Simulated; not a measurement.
# CH$_{6}$AlF: molecular dynamics (part 1 of 5)

The run: molecular dynamics of CH$_{6}$AlF. Method and program: RKS PBE/def2-SVP.

It belongs to a series of runs on one base structure; here: dynamics from the highest image of the converged band. Figures and captions count atoms from 1; the log counts them from 0 in places.

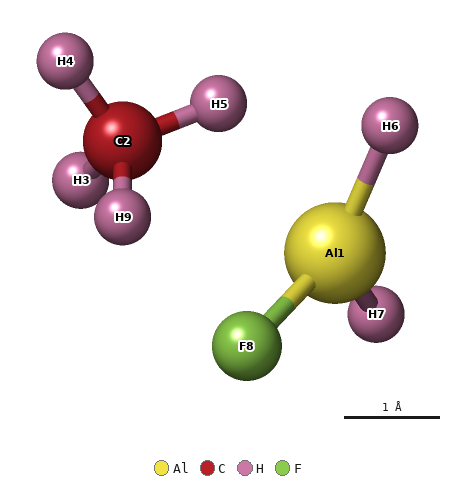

Figure 1. The input geometry (ball-and-stick view, seen at a tilt; atoms are numbered from 1 in the order of the input). Sticks mark near contacts. Bond lengths as drawn: Al–F 1.69 Å, Al–H 1.59 Å and C–H 1.10 to 1.11 Å.

The input:
```yaml
crystal:
  periodic: [false, false, false]
  atoms:
    - { symbol: Al, position_ang: [0.017126, -0.482965, -0.244341] }
    - { symbol: C, position_ang: [-0.100888, -0.185494, 2.483161] }
    - { symbol: H, position_ang: [-1.07768, -0.011783, 2.969131] }
    - { symbol: H, position_ang: [0.707261, -0.264208, 3.233207] }
    - { symbol: H, position_ang: [0.128345, 0.686781, 1.834528] }
    - { symbol: H, position_ang: [1.481769, 0.126028, -0.390754] }
    - { symbol: H, position_ang: [-1.352898, 0.295771, -0.474419] }
    - { symbol: F, position_ang: [-0.085598, -2.170769, -0.132197] }
    - { symbol: H, position_ang: [-0.147836, -1.153063, 1.936884] }
basis:
  gaussian: { orbitals: def2-SVP }
hamiltonian:
  xc: pbe
md:
  timestep: 0.5
  n_steps: 200
  ensemble: nve
  temperature: 300.0
  initial_velocities: maxwell_boltzmann
  seed: 6423
```

Hardware: 1 thread of Arm Neoverse V1, 24 GiB of memory available, shared host.

Launched with:
```bash
dft run input.yaml --threads 1 --pin off --max-ram 2048MiB --backend cpu --events-out ev --progress --plain --runs-dir out
```

What the program printed:
```
Engine: dft, aarch64-unknown-linux-gnu
Functional definition: PBE
  parameter kappa = 0.804
  parameter beta = 0.06672455060314922
  exchange = pbe_x(kappa = kappa, mu = beta*pi^2/3)
  correlation = pbe_c(beta = beta)
847 factors; their error is unknown
mean field evaluation 1: about -10429.7108 eV, gradient 5.7e1 eV
mean field evaluation 2: about -10416.0625 eV, gradient 1.0e2 eV
mean field evaluation 4: about -10436.8217 eV, gradient 5.0e0 eV
mean field evaluation 8: about -10436.8781 eV, gradient 3.3e-2 eV
mean field evaluation 16: about -10436.8405 eV, gradient 2.0e-5 eV
mean field -10436.84051353 eV, -383.5468145275 hartree, gradient 2.0e-5 eV, S^2 0.000000; 0 other end points of the search recorded, 0 dependent functions left out
the calculation of the forces begins
reference -10436.84055540 eV, -383.5468160663 hartree; 17, 17 occupied and 59, 59 virtual orbitals, 847 factors
md step     0: t =     0.00 fs  T =   300.0 K  F+E_penalty+E_count = -10436.84051353 eV  E_kin = 0.271446 eV  conserved = -10436.56906753 eV  (24 SCF iters)
these checks for a lower state are left out or cut short: starts, cluster_reference, orbital_swaps, neighbouring_geometries, increment
847 factors; their error is unknown
mean field -10436.83616180 eV, -383.5466546047 hartree, gradient 1.5e-5 eV, S^2 0.000000; 0 other end points of the search recorded, 0 dependent functions left out
the calculation of the forces begins
reference -10436.83620367 eV, -383.5466561434 hartree; 17, 17 occupied and 59, 59 virtual orbitals, 847 factors
md step     1: t =     0.50 fs  T =   295.3 K  F+E_penalty+E_count = -10436.83616180 eV  E_kin = 0.267169 eV  conserved = -10436.56899295 eV  (27 SCF iters)
[... from here on the SCF iterations and repeated set-up lines of each step are left out, up to the last step ...]
md step     2: t =     1.00 fs  T =   282.0 K  F+E_penalty+E_count = -10436.82398493 eV  E_kin = 0.255143 eV  conserved = -10436.56884241 eV  (28 SCF iters)
md step     3: t =     1.50 fs  T =   262.6 K  F+E_penalty+E_count = -10436.80627909 eV  E_kin = 0.237623 eV  conserved = -10436.56865595 eV  (28 SCF iters)
md step     4: t =     2.00 fs  T =   240.4 K  F+E_penalty+E_count = -10436.78594618 eV  E_kin = 0.217475 eV  conserved = -10436.56847167 eV  (28 SCF iters)
md step     5: t =     2.50 fs  T =   218.3 K  F+E_penalty+E_count = -10436.76588255 eV  E_kin = 0.197562 eV  conserved = -10436.56832059 eV  (28 SCF iters)
md step     6: t =     3.00 fs  T =   199.2 K  F+E_penalty+E_count = -10436.74847780 eV  E_kin = 0.180254 eV  conserved = -10436.56822408 eV  (28 SCF iters)
md step     7: t =     3.50 fs  T =   184.6 K  F+E_penalty+E_count = -10436.73526678 eV  E_kin = 0.167074 eV  conserved = -10436.56819236 eV  (28 SCF iters)
md step     8: t =     4.00 fs  T =   175.2 K  F+E_penalty+E_count = -10436.72675513 eV  E_kin = 0.158530 eV  conserved = -10436.56822552 eV  (27 SCF iters)
md step     9: t =     4.50 fs  T =   170.3 K  F+E_penalty+E_count = -10436.72242483 eV  E_kin = 0.154113 eV  conserved = -10436.56831144 eV  (26 SCF iters)
md step    10: t =     5.00 fs  T =   168.6 K  F+E_penalty+E_count = -10436.72093573 eV  E_kin = 0.152510 eV  conserved = -10436.56842567 eV  (28 SCF iters)
md step    11: t =     5.50 fs  T =   168.0 K  F+E_penalty+E_count = -10436.72051876 eV  E_kin = 0.151984 eV  conserved = -10436.56853467 eV  (28 SCF iters)
md step    12: t =     6.00 fs  T =   166.8 K  F+E_penalty+E_count = -10436.71951117 eV  E_kin = 0.150909 eV  conserved = -10436.56860188 eV  (27 SCF iters)
md step    13: t =     6.50 fs  T =   163.9 K  F+E_penalty+E_count = -10436.71691699 eV  E_kin = 0.148315 eV  conserved = -10436.56860151 eV  (28 SCF iters)
md step    14: t =     7.00 fs  T =   159.4 K  F+E_penalty+E_count = -10436.71278809 eV  E_kin = 0.144255 eV  conserved = -10436.56853308 eV  (28 SCF iters)
md step    15: t =     7.50 fs  T =   154.5 K  F+E_penalty+E_count = -10436.70820619 eV  E_kin = 0.139776 eV  conserved = -10436.56843005 eV  (28 SCF iters)
md step    16: t =     8.00 fs  T =   150.8 K  F+E_penalty+E_count = -10436.70475916 eV  E_kin = 0.136410 eV  conserved = -10436.56834952 eV  (28 SCF iters)
md step    17: t =     8.50 fs  T =   149.6 K  F+E_penalty+E_count = -10436.70367324 eV  E_kin = 0.135329 eV  conserved = -10436.56834410 eV  (25 SCF iters)
md step    18: t =     9.00 fs  T =   151.0 K  F+E_penalty+E_count = -10436.70502878 eV  E_kin = 0.136599 eV  conserved = -10436.56842992 eV  (27 SCF iters)
md step    19: t =     9.50 fs  T =   153.6 K  F+E_penalty+E_count = -10436.70752576 eV  E_kin = 0.138951 eV  conserved = -10436.56857472 eV  (28 SCF iters)
md step    20: t =    10.00 fs  T =   155.0 K  F+E_penalty+E_count = -10436.70896960 eV  E_kin = 0.140254 eV  conserved = -10436.56871578 eV  (27 SCF iters)
md step    21: t =    10.50 fs  T =   153.0 K  F+E_penalty+E_count = -10436.70721549 eV  E_kin = 0.138422 eV  conserved = -10436.56879374 eV  (28 SCF iters)
md step    22: t =    11.00 fs  T =   146.2 K  F+E_penalty+E_count = -10436.70107297 eV  E_kin = 0.132293 eV  conserved = -10436.56877960 eV  (28 SCF iters)
md step    23: t =    11.50 fs  T =   134.9 K  F+E_penalty+E_count = -10436.69076789 eV  E_kin = 0.122088 eV  conserved = -10436.56867955 eV  (28 SCF iters)
md step    24: t =    12.00 fs  T =   120.8 K  F+E_penalty+E_count = -10436.67785935 eV  E_kin = 0.109333 eV  conserved = -10436.56852629 eV  (28 SCF iters)
md step    25: t =    12.50 fs  T =   106.5 K  F+E_penalty+E_count = -10436.66474924 eV  E_kin = 0.096387 eV  conserved = -10436.56836212 eV  (28 SCF iters)
md step    26: t =    13.00 fs  T =    94.8 K  F+E_penalty+E_count = -10436.65402666 eV  E_kin = 0.085801 eV  conserved = -10436.56822597 eV  (28 SCF iters)
md step    27: t =    13.50 fs  T =    88.1 K  F+E_penalty+E_count = -10436.64785115 eV  E_kin = 0.079705 eV  conserved = -10436.56814595 eV  (28 SCF iters)
md step    28: t =    14.00 fs  T =    87.7 K  F+E_penalty+E_count = -10436.64749908 eV  E_kin = 0.079362 eV  conserved = -10436.56813662 eV  (28 SCF iters)
md step    29: t =    14.50 fs  T =    93.9 K  F+E_penalty+E_count = -10436.65312351 eV  E_kin = 0.084924 eV  conserved = -10436.56819905 eV  (28 SCF iters)
md step    30: t =    15.00 fs  T =   105.4 K  F+E_penalty+E_count = -10436.66373172 eV  E_kin = 0.095410 eV  conserved = -10436.56832216 eV  (28 SCF iters)
md step    31: t =    15.50 fs  T =   120.3 K  F+E_penalty+E_count = -10436.67736312 eV  E_kin = 0.108879 eV  conserved = -10436.56848407 eV  (27 SCF iters)
md step    32: t =    16.00 fs  T =   135.7 K  F+E_penalty+E_count = -10436.69144468 eV  E_kin = 0.122791 eV  conserved = -10436.56865373 eV  (28 SCF iters)
md step    33: t =    16.50 fs  T =   148.7 K  F+E_penalty+E_count = -10436.70329525 eV  E_kin = 0.134502 eV  conserved = -10436.56879332 eV  (28 SCF iters)
md step    34: t =    17.00 fs  T =   156.8 K  F+E_penalty+E_count = -10436.71072858 eV  E_kin = 0.141864 eV  conserved = -10436.56886506 eV  (28 SCF iters)
md step    35: t =    17.50 fs  T =   158.9 K  F+E_penalty+E_count = -10436.71264846 eV  E_kin = 0.143807 eV  conserved = -10436.56884131 eV  (25 SCF iters)
md step    36: t =    18.00 fs  T =   155.5 K  F+E_penalty+E_count = -10436.70946225 eV  E_kin = 0.140743 eV  conserved = -10436.56871965 eV  (28 SCF iters)
md step    37: t =    18.50 fs  T =   148.7 K  F+E_penalty+E_count = -10436.70309441 eV  E_kin = 0.134562 eV  conserved = -10436.56853267 eV  (28 SCF iters)
md step    38: t =    19.00 fs  T =   141.6 K  F+E_penalty+E_count = -10436.69646130 eV  E_kin = 0.128118 eV  conserved = -10436.56834321 eV  (28 SCF iters)
md step    39: t =    19.50 fs  T =   137.3 K  F+E_penalty+E_count = -10436.69249674 eV  E_kin = 0.124277 eV  conserved = -10436.56822007 eV  (28 SCF iters)
md step    40: t =    20.00 fs  T =   138.0 K  F+E_penalty+E_count = -10436.69310416 eV  E_kin = 0.124900 eV  conserved = -10436.56820436 eV  (28 SCF iters)
md step    41: t =    20.50 fs  T =   143.9 K  F+E_penalty+E_count = -10436.69853231 eV  E_kin = 0.130244 eV  conserved = -10436.56828846 eV  (28 SCF iters)
md step    42: t =    21.00 fs  T =   153.7 K  F+E_penalty+E_count = -10436.70747372 eV  E_kin = 0.139048 eV  conserved = -10436.56842594 eV  (28 SCF iters)
md step    43: t =    21.50 fs  T =   164.9 K  F+E_penalty+E_count = -10436.71776429 eV  E_kin = 0.149205 eV  conserved = -10436.56855920 eV  (28 SCF iters)
md step    44: t =    22.00 fs  T =   175.3 K  F+E_penalty+E_count = -10436.72726592 eV  E_kin = 0.158618 eV  conserved = -10436.56864742 eV  (28 SCF iters)
md step    45: t =    22.50 fs  T =   183.3 K  F+E_penalty+E_count = -10436.73451248 eV  E_kin = 0.165835 eV  conserved = -10436.56867761 eV  (28 SCF iters)
md step    46: t =    23.00 fs  T =   188.2 K  F+E_penalty+E_count = -10436.73893877 eV  E_kin = 0.170279 eV  conserved = -10436.56865980 eV  (28 SCF iters)
md step    47: t =    23.50 fs  T =   190.2 K  F+E_penalty+E_count = -10436.74075442 eV  E_kin = 0.172140 eV  conserved = -10436.56861419 eV  (28 SCF iters)
md step    48: t =    24.00 fs  T =   190.2 K  F+E_penalty+E_count = -10436.74063901 eV  E_kin = 0.172077 eV  conserved = -10436.56856161 eV  (28 SCF iters)
md step    49: t =    24.50 fs  T =   188.9 K  F+E_penalty+E_count = -10436.73941065 eV  E_kin = 0.170892 eV  conserved = -10436.56851888 eV  (28 SCF iters)
md step    50: t =    25.00 fs  T =   187.1 K  F+E_penalty+E_count = -10436.73775140 eV  E_kin = 0.169254 eV  conserved = -10436.56849751 eV  (28 SCF iters)
md step    51: t =    25.50 fs  T =   185.1 K  F+E_penalty+E_count = -10436.73601695 eV  E_kin = 0.167513 eV  conserved = -10436.56850349 eV  (28 SCF iters)
md step    52: t =    26.00 fs  T =   183.0 K  F+E_penalty+E_count = -10436.73413629 eV  E_kin = 0.165599 eV  conserved = -10436.56853710 eV  (27 SCF iters)
md step    53: t =    26.50 fs  T =   180.2 K  F+E_penalty+E_count = -10436.73160852 eV  E_kin = 0.163017 eV  conserved = -10436.56859177 eV  (25 SCF iters)
md step    54: t =    27.00 fs  T =   175.7 K  F+E_penalty+E_count = -10436.72761343 eV  E_kin = 0.158960 eV  conserved = -10436.56865300 eV  (28 SCF iters)
md step    55: t =    27.50 fs  T =   168.6 K  F+E_penalty+E_count = -10436.72124862 eV  E_kin = 0.152550 eV  conserved = -10436.56869872 eV  (28 SCF iters)
md step    56: t =    28.00 fs  T =   158.2 K  F+E_penalty+E_count = -10436.71187901 eV  E_kin = 0.143176 eV  conserved = -10436.56870304 eV  (28 SCF iters)
md step    57: t =    28.50 fs  T =   144.7 K  F+E_penalty+E_count = -10436.69953196 eV  E_kin = 0.130885 eV  conserved = -10436.56864649 eV  (28 SCF iters)
md step    58: t =    29.00 fs  T =   128.9 K  F+E_penalty+E_count = -10436.68519462 eV  E_kin = 0.116670 eV  conserved = -10436.56852487 eV  (27 SCF iters)
md step    59: t =    29.50 fs  T =   113.3 K  F+E_penalty+E_count = -10436.67084610 eV  E_kin = 0.102485 eV  conserved = -10436.56836132 eV  (28 SCF iters)
md step    60: t =    30.00 fs  T =   100.4 K  F+E_penalty+E_count = -10436.65908214 eV  E_kin = 0.090879 eV  conserved = -10436.56820361 eV  (27 SCF iters)
md step    61: t =    30.50 fs  T =    93.1 K  F+E_penalty+E_count = -10436.65237100 eV  E_kin = 0.084263 eV  conserved = -10436.56810796 eV  (28 SCF iters)
md step    62: t =    31.00 fs  T =    92.9 K  F+E_penalty+E_count = -10436.65219752 eV  E_kin = 0.084085 eV  conserved = -10436.56811242 eV  (27 SCF iters)
md step    63: t =    31.50 fs  T =    99.8 K  F+E_penalty+E_count = -10436.65848786 eV  E_kin = 0.090270 eV  conserved = -10436.56821746 eV  (27 SCF iters)
md step    64: t =    32.00 fs  T =   111.9 K  F+E_penalty+E_count = -10436.66960150 eV  E_kin = 0.101215 eV  conserved = -10436.56838686 eV  (28 SCF iters)
md step    65: t =    32.50 fs  T =   126.3 K  F+E_penalty+E_count = -10436.68287826 eV  E_kin = 0.114311 eV  conserved = -10436.56856771 eV  (28 SCF iters)
md step    66: t =    33.00 fs  T =   140.1 K  F+E_penalty+E_count = -10436.69544765 eV  E_kin = 0.126733 eV  conserved = -10436.56871432 eV  (28 SCF iters)
md step    67: t =    33.50 fs  T =   150.5 K  F+E_penalty+E_count = -10436.70494400 eV  E_kin = 0.136143 eV  conserved = -10436.56880141 eV  (28 SCF iters)
md step    68: t =    34.00 fs  T =   155.9 K  F+E_penalty+E_count = -10436.70991776 eV  E_kin = 0.141093 eV  conserved = -10436.56882486 eV  (27 SCF iters)
md step    69: t =    34.50 fs  T =   156.0 K  F+E_penalty+E_count = -10436.70992925 eV  E_kin = 0.141137 eV  conserved = -10436.56879263 eV  (26 SCF iters)
md step    70: t =    35.00 fs  T =   151.1 K  F+E_penalty+E_count = -10436.70543371 eV  E_kin = 0.136715 eV  conserved = -10436.56871889 eV  (27 SCF iters)
md step    71: t =    35.50 fs  T =   142.5 K  F+E_penalty+E_count = -10436.69756159 eV  E_kin = 0.128942 eV  conserved = -10436.56861978 eV  (26 SCF iters)
md step    72: t =    36.00 fs  T =   131.9 K  F+E_penalty+E_count = -10436.68785786 eV  E_kin = 0.119345 eV  conserved = -10436.56851252 eV  (25 SCF iters)
md step    73: t =    36.50 fs  T =   121.1 K  F+E_penalty+E_count = -10436.67800187 eV  E_kin = 0.109587 eV  conserved = -10436.56841501 eV  (28 SCF iters)
md step    74: t =    37.00 fs  T =   111.8 K  F+E_penalty+E_count = -10436.66952168 eV  E_kin = 0.101178 eV  conserved = -10436.56834380 eV  (27 SCF iters)
md step    75: t =    37.50 fs  T =   105.2 K  F+E_penalty+E_count = -10436.66353494 eV  E_kin = 0.095225 eV  conserved = -10436.56831035 eV  (27 SCF iters)
md step    76: t =    38.00 fs  T =   102.0 K  F+E_penalty+E_count = -10436.66056969 eV  E_kin = 0.092252 eV  conserved = -10436.56831798 eV  (28 SCF iters)
md step    77: t =    38.50 fs  T =   101.9 K  F+E_penalty+E_count = -10436.66052089 eV  E_kin = 0.092162 eV  conserved = -10436.56835904 eV  (28 SCF iters)
md step    78: t =    39.00 fs  T =   104.3 K  F+E_penalty+E_count = -10436.66278029 eV  E_kin = 0.094366 eV  conserved = -10436.56841427 eV  (28 SCF iters)
md step    79: t =    39.50 fs  T =   108.4 K  F+E_penalty+E_count = -10436.66653151 eV  E_kin = 0.098072 eV  conserved = -10436.56845958 eV  (27 SCF iters)
md step    80: t =    40.00 fs  T =   113.4 K  F+E_penalty+E_count = -10436.67112041 eV  E_kin = 0.102646 eV  conserved = -10436.56847480 eV  (28 SCF iters)
md step    81: t =    40.50 fs  T =   119.2 K  F+E_penalty+E_count = -10436.67635349 eV  E_kin = 0.107899 eV  conserved = -10436.56845476 eV  (28 SCF iters)
md step    82: t =    41.00 fs  T =   126.2 K  F+E_penalty+E_count = -10436.68256022 eV  E_kin = 0.114144 eV  conserved = -10436.56841589 eV  (28 SCF iters)
md step    83: t =    41.50 fs  T =   134.8 K  F+E_penalty+E_count = -10436.69033826 eV  E_kin = 0.121949 eV  conserved = -10436.56838924 eV  (28 SCF iters)
md step    84: t =    42.00 fs  T =   145.5 K  F+E_penalty+E_count = -10436.70007920 eV  E_kin = 0.131675 eV  conserved = -10436.56840435 eV  (28 SCF iters)
md step    85: t =    42.50 fs  T =   158.1 K  F+E_penalty+E_count = -10436.71152262 eV  E_kin = 0.143051 eV  conserved = -10436.56847163 eV  (28 SCF iters)
md step    86: t =    43.00 fs  T =   171.3 K  F+E_penalty+E_count = -10436.72360059 eV  E_kin = 0.155024 eV  conserved = -10436.56857622 eV  (27 SCF iters)
md step    87: t =    43.50 fs  T =   183.4 K  F+E_penalty+E_count = -10436.73466371 eV  E_kin = 0.165977 eV  conserved = -10436.56868694 eV  (28 SCF iters)
md step    88: t =    44.00 fs  T =   192.5 K  F+E_penalty+E_count = -10436.74295617 eV  E_kin = 0.174183 eV  conserved = -10436.56877285 eV  (27 SCF iters)
md step    89: t =    44.50 fs  T =   197.0 K  F+E_penalty+E_count = -10436.74709774 eV  E_kin = 0.178283 eV  conserved = -10436.56881480 eV  (28 SCF iters)
md step    90: t =    45.00 fs  T =   196.3 K  F+E_penalty+E_count = -10436.74639592 eV  E_kin = 0.177589 eV  conserved = -10436.56880694 eV  (27 SCF iters)
md step    91: t =    45.50 fs  T =   190.3 K  F+E_penalty+E_count = -10436.74095139 eV  E_kin = 0.172199 eV  conserved = -10436.56875281 eV  (24 SCF iters)
md step    92: t =    46.00 fs  T =   180.1 K  F+E_penalty+E_count = -10436.73161095 eV  E_kin = 0.162950 eV  conserved = -10436.56866130 eV  (28 SCF iters)
md step    93: t =    46.50 fs  T =   167.2 K  F+E_penalty+E_count = -10436.71982667 eV  E_kin = 0.151282 eV  conserved = -10436.56854503 eV  (28 SCF iters)
md step    94: t =    47.00 fs  T =   153.6 K  F+E_penalty+E_count = -10436.70744398 eV  E_kin = 0.139022 eV  conserved = -10436.56842191 eV  (28 SCF iters)
md step    95: t =    47.50 fs  T =   141.6 K  F+E_penalty+E_count = -10436.69641389 eV  E_kin = 0.128101 eV  conserved = -10436.56831328 eV  (28 SCF iters)
md step    96: t =    48.00 fs  T =   132.9 K  F+E_penalty+E_count = -10436.68844953 eV  E_kin = 0.120208 eV  conserved = -10436.56824148 eV  (28 SCF iters)
md step    97: t =    48.50 fs  T =   128.7 K  F+E_penalty+E_count = -10436.68467906 eV  E_kin = 0.116456 eV  conserved = -10436.56822356 eV  (27 SCF iters)
md step    98: t =    49.00 fs  T =   129.4 K  F+E_penalty+E_count = -10436.68538449 eV  E_kin = 0.117119 eV  conserved = -10436.56826542 eV  (27 SCF iters)
md step    99: t =    49.50 fs  T =   134.3 K  F+E_penalty+E_count = -10436.68991485 eV  E_kin = 0.121556 eV  conserved = -10436.56835839 eV  (27 SCF iters)
md step   100: t =    50.00 fs  T =   141.8 K  F+E_penalty+E_count = -10436.69682712 eV  E_kin = 0.128348 eV  conserved = -10436.56847960 eV  (27 SCF iters)
md step   101: t =    50.50 fs  T =   149.9 K  F+E_penalty+E_count = -10436.70424401 eV  E_kin = 0.135646 eV  conserved = -10436.56859755 eV  (28 SCF iters)
md step   102: t =    51.00 fs  T =   156.6 K  F+E_penalty+E_count = -10436.71034025 eV  E_kin = 0.141658 eV  conserved = -10436.56868204 eV  (27 SCF iters)
md step   103: t =    51.50 fs  T =   160.4 K  F+E_penalty+E_count = -10436.71380544 eV  E_kin = 0.145091 eV  conserved = -10436.56871472 eV  (28 SCF iters)
md step   104: t =    52.00 fs  T =   160.7 K  F+E_penalty+E_count = -10436.71412079 eV  E_kin = 0.145424 eV  conserved = -10436.56869687 eV  (26 SCF iters)
md step   105: t =    52.50 fs  T =   157.9 K  F+E_penalty+E_count = -10436.71154670 eV  E_kin = 0.142901 eV  conserved = -10436.56864578 eV  (28 SCF iters)
md step   106: t =    53.00 fs  T =   152.8 K  F+E_penalty+E_count = -10436.70685963 eV  E_kin = 0.138274 eV  conserved = -10436.56858570 eV  (28 SCF iters)
md step   107: t =    53.50 fs  T =   146.4 K  F+E_penalty+E_count = -10436.70099166 eV  E_kin = 0.132458 eV  conserved = -10436.56853357 eV  (28 SCF iters)
md step   108: t =    54.00 fs  T =   139.6 K  F+E_penalty+E_count = -10436.69476701 eV  E_kin = 0.126273 eV  conserved = -10436.56849439 eV  (28 SCF iters)
md step   109: t =    54.50 fs  T =   133.0 K  F+E_penalty+E_count = -10436.68881766 eV  E_kin = 0.120353 eV  conserved = -10436.56846416 eV  (25 SCF iters)
md step   110: t =    55.00 fs  T =   127.3 K  F+E_penalty+E_count = -10436.68362517 eV  E_kin = 0.115185 eV  conserved = -10436.56844002 eV  (28 SCF iters)
md step   111: t =    55.50 fs  T =   122.8 K  F+E_penalty+E_count = -10436.67956106 eV  E_kin = 0.111137 eV  conserved = -10436.56842390 eV  (28 SCF iters)
md step   112: t =    56.00 fs  T =   119.9 K  F+E_penalty+E_count = -10436.67686367 eV  E_kin = 0.108444 eV  conserved = -10436.56841957 eV  (28 SCF iters)
```

Run time: the PBE/def2-SVP dynamics run behind this (9 atoms in its input) took 6.1 min (wall time) on one thread of Arm Neoverse V1. The machine was shared, so the time is rough. The program was a development build.
